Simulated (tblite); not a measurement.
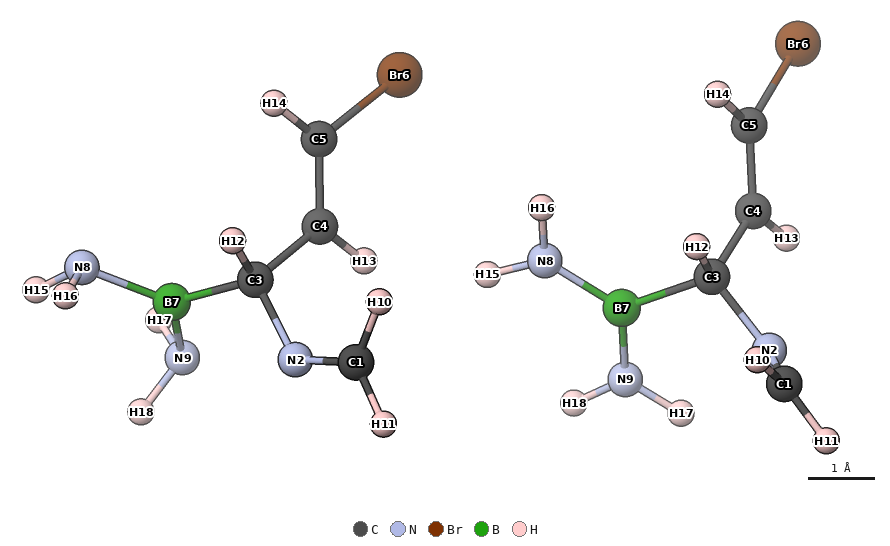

Two geometries of C₄H₉BBrN₃, drawn at one scale. One is the start of a relaxation, the other its converged end. Style: ball-and-stick. Shown at a tilt.

Theory: tblite 0.8.0, GFN2-xTB geometry optimisation, gas phase. 

**Which one is relaxed?**

The right one is the relaxed one. The energy falls by 1.889 eV in 190 geometry steps. The largest move after the best rigid fit is that of H17, 2.16 Å. Largest moves by element: H 2.16 Å, Br 0.86 Å, N 0.61 Å, C 0.45 Å, B 0.14 Å. Near-neighbour distances that change, for instance: B7–N9 1.524 → 1.393 Å, B7–N8 1.525 → 1.399 Å, C1–N2 1.295 → 1.251 Å, N8–H15 1.046 → 1.004 Å. Among the angles between lasting bonds that change: B7–N9–H18 107.6° → 124.5°, B7–N8–H16 108.0° → 123.6°, B7–N8–H15 108.0° → 123.2°. Among other motions, groups turn about N2–C3 by about 60°, C3–B7 by about 30°. Cost: 1.6 s on 1 thread of Arm Neoverse V1 (shared host).
